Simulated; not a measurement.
# Into the molecule: C₈ alkane, direct metal-carbon ends, between Au electrodes

The density of states of C₈ alkane, direct metal-carbon ends, between Au electrodes, layer by layer along the current (PBE). Dotted lines bound the molecule, the dashed one is the Fermi level; the scale's end colour stands for higher values too. Spin–orbit coupling is left out.

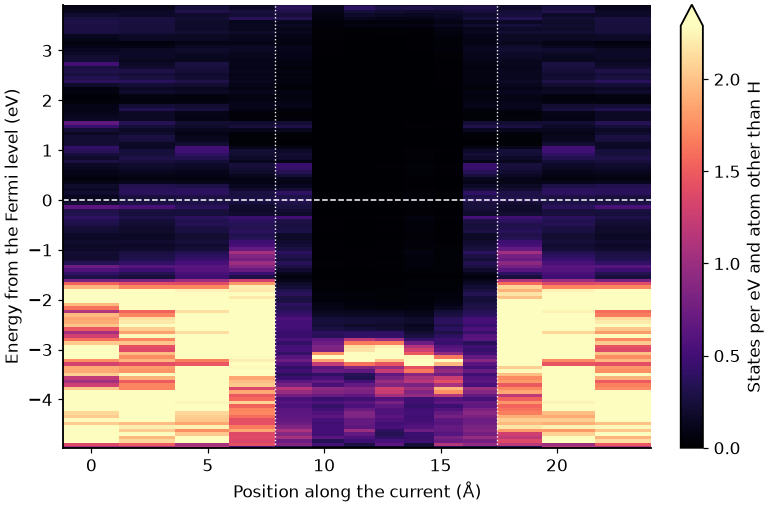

Within 0.15 eV of the Fermi level the electrodes' full layers have about 0.32 states per eV and atom. In the molecule's layers it is 0.0042 to 0.31, counted for each atom other than hydrogen. How many electrons get through, the map alone doesn't tell. Semilocal functionals put a molecule's levels too close to the Fermi level, which as a rule makes such junctions conduct too well.

Unless a measurement is named, the values are calculated.

Run time: 2.7 h on 4 threads of Arm Neoverse V1, shared host (SCF, transmission and DOS, PBE, H16Au47C8, 71 atoms, k-mesh 4×4×1, cutoff 420 eV).
